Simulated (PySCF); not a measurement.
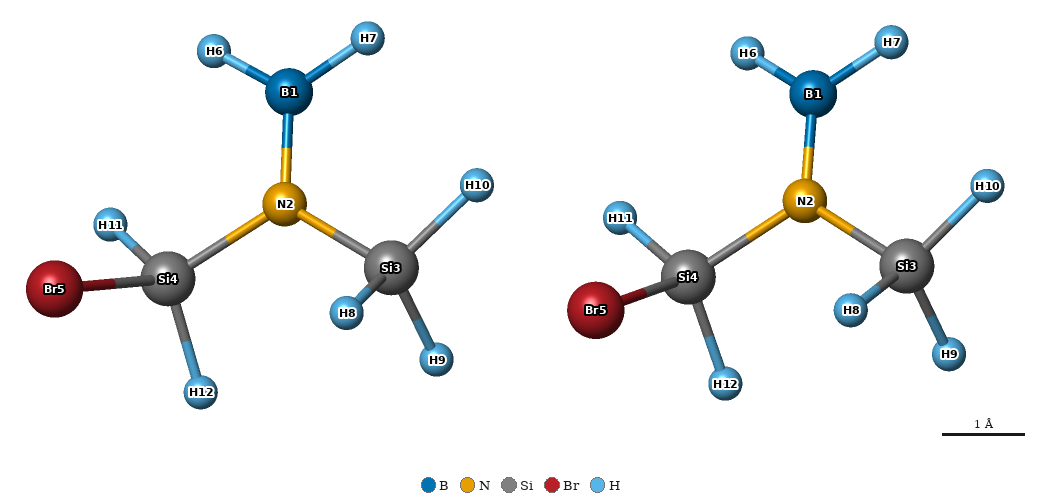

Two geometries of BSi2NH7Br, drawn at one scale. One is the start of a relaxation, the other its converged end. The picture is a ball-and-stick view, seen at a tilt.

Method: PySCF 2.14.0, density-fitted response routines, PBE0-D3(BJ)/def2-SVP geometry optimisation, gas phase. 

Q: Which one is relaxed?

A: The left one is the relaxed one. The start comes from GFN2-xTB. Its atoms were then displaced at random by about 0.01 Å. The largest move after the best rigid fit is that of Br5, 0.39 Å. By element the largest moves are Br 0.39 Å, H 0.29 Å, B 0.11 Å, Si 0.09 Å, N 0.04 Å. Near-neighbour distances that change, for instance: Si4–H11 1.415 → 1.482 Å, Si3–H10 1.433 → 1.486 Å, B1–H6 1.166 → 1.211 Å, B1–N2 1.387 → 1.417 Å. Bond angles that change, for instance: N2–Si3–H9 104.5° → 109.1°, N2–Si3–H8 105.9° → 109.3°, N2–B1–H6 122.5° → 119.4°. After 13 geometry steps the energy has fallen by 19.5 kJ/mol. The run took 75 s on 1 thread of Intel(R) Xeon(R) 6975P-C (shared host).
